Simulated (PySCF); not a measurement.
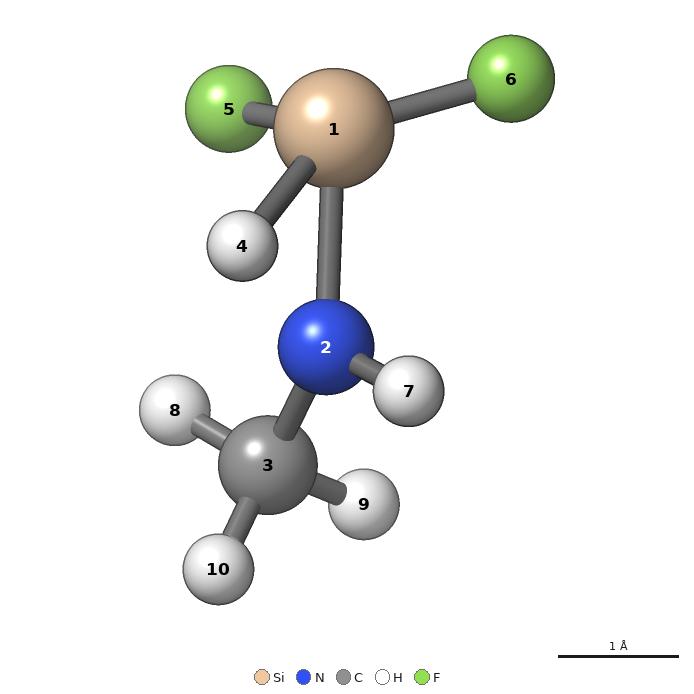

Orthographic view with a scale bar. The geometry was computed by a saddle-point search with PBE0-D4/def2-TZVP.

Reconstruct the coordinates (Å) as seen: x to the right, y up, z towards the viewer, origin at the mean of the atomic positions.

```xyz
10
CH5F2NSi
Si   0.22   1.64   0.38
N    0.15  -0.18   0.53
C   -0.33  -1.17  -0.43
H   -0.54   0.66   1.42
F   -0.66   1.81  -0.96
F    1.70   2.06  -0.08
H    0.84  -0.55   1.18
H   -1.11  -0.71  -1.04
H    0.47  -1.50  -1.09
H   -0.75  -2.04   0.09
```

The calculation behind this (10 atoms in its input) took 11 min on 4 threads of Intel Xeon at 2.5 GHz. The host was shared with other jobs, which can slow a run.
